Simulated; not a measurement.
# Charge states of V_Cd in CdSe

A Cd vacancy (V_Cd) in CdSe (F4̄3m), in a supercell of 54 atoms. The total energies were computed with r²SCAN. Formation energies are given under Se-rich conditions. The solid line is the lowest formation energy, dotted lines continue each charge state, and the slope is the charge.

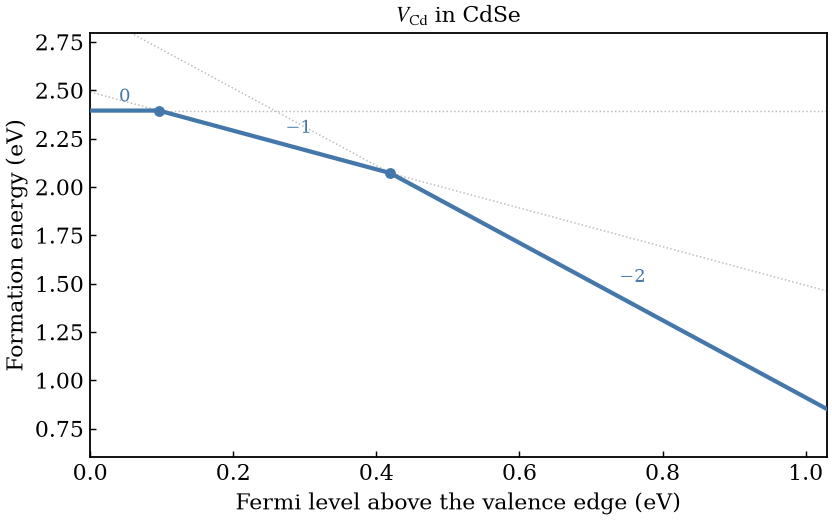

As the Fermi level rises through the gap, the lowest state goes 0 → −1 → −2. The transition levels are ε(0/−1) = 0.10 eV and ε(−1/−2) = 0.42 eV above the valence edge. ε(0/−1) lies so close to a band edge that a cell of 54 atoms can't tell it from a shallow level.

Charge states from +1 to −2 were run. In charge state +1 carriers would sit in a band of the host, so it is left out. The corrections for finite cell size reach 1.09 eV. The gap is 1.03 eV in r²SCAN, as a rule still less than the measured one. Each limit is set by that element alone; where another compound of these elements is stable, the true range is narrower.

Wall times in the study that this comes from, which may hold more runs than are used here, on shared hosts:

| run | level | formula | atoms | charge | k-mesh | cutoff | hardware | runs | wall time |
| --- | --- | --- | --- | --- | --- | --- | --- | --- | --- |
| cell relaxation | r2SCAN | CdSe | 2 | 0 | 8×8×8 | 500 eV | 1 × NVIDIA GB200 (shared by up to 2 runs) with 32 threads of Arm Neoverse V2 | 1 | 2.7 s |
| SCF | r2SCAN | CdSe | 2 | 0 | 8×8×8 | 500 eV | 1 × NVIDIA GB200 (shared by up to 2 runs) with 32 threads of Arm Neoverse V2 | 1 | 0.85 s |
| SCF | r2SCAN | CdSe | 54 | 0 | 1×1×1 | 500 eV | 1 × NVIDIA GB200 (shared by up to 2 runs) with 32 threads of Arm Neoverse V2 | 1 | 2.1 s |
| relaxation of atoms | r2SCAN | Cd26Se27 | 53 | -2 to 0 | 1×1×1 | 500 eV | 1 × NVIDIA GB200 (shared by up to 2 runs) with 32 threads of Arm Neoverse V2 | 2 | 7.4 to 11 s each |
| relaxation of atoms | r2SCAN, spin-polarised | Cd26Se27 | 53 | -1 to +1 | 1×1×1 | 500 eV | 1 × NVIDIA GB200 (shared by up to 2 runs) with 32 threads of Arm Neoverse V2 | 4 | 12 to 29 s each |
| relaxation of atoms and bands | r2SCAN | CdSe | 2 | 0 | 3×3×3 | 500 eV | 1 × NVIDIA GB200 (shared by up to 2 runs) with 32 threads of Arm Neoverse V2 | 1 | 2.7 s |
| SCF, from a saved state | r2SCAN | Cd26Se27 | 53 | -2 to 0 | 2×2×2 | 500 eV | 1 × NVIDIA GB200 (shared by up to 2 runs) with 32 threads of Arm Neoverse V2 | 6 | 4.2 to 7.9 s each |
| SCF and fields at the nuclei, from a saved state | r2SCAN, spin-polarised | Cd26Se27 | 53 | -1 to +1 | 2×2×2 | 500 eV | 1 × NVIDIA GB200 (shared by up to 2 runs) with 32 threads of Arm Neoverse V2 | 4 | 14 to 19 s each |
| SCF and bands | r2SCAN | CdSe | 2 | 0 | 6×6×6 | 500 eV | 1 × NVIDIA GB200 (shared by up to 2 runs) with 32 threads of Arm Neoverse V2 | 1 | 2 s |
| place-levels (post-processing) | r2SCAN | Cd26Se27 | 53 | 0 | – | – | 32 threads of Arm Neoverse V2 | 1 | 0.52 s |

Each time is that of one step. Some steps read the files of earlier runs, which need not all be listed here.
